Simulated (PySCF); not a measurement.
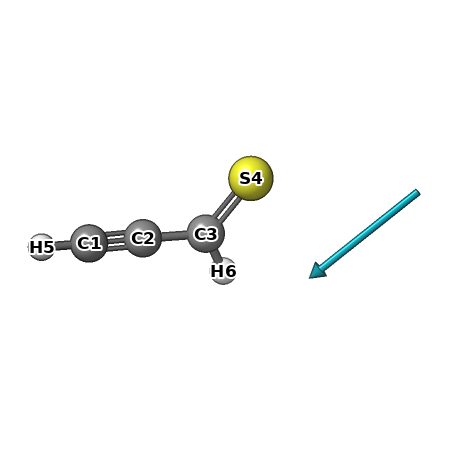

The arrow beside the molecule shows the direction of the dipole moment, from the negative to the positive end (its length means nothing). The geometry was computed by an optimisation with PBE0-D3(BJ)/def2-TZVP. No frequency run is at hand to confirm it as a minimum. Level of theory: ωB97X-D/aug-cc-pVTZ, gas phase (PySCF 2.14.0).

> Estimate the dipole moment.

2.25 D; it points from the side of S4 to the side of H5 (the outermost atoms at the two ends).

Cost: the TDDFT wB97X-D/aug-cc-pVTZ run behind this (6 atoms in its input) took 59 s of wall time on one thread of Arm Neoverse V2, with a peak memory of 0.8 GiB. The host was shared with other jobs, which can slow a run.
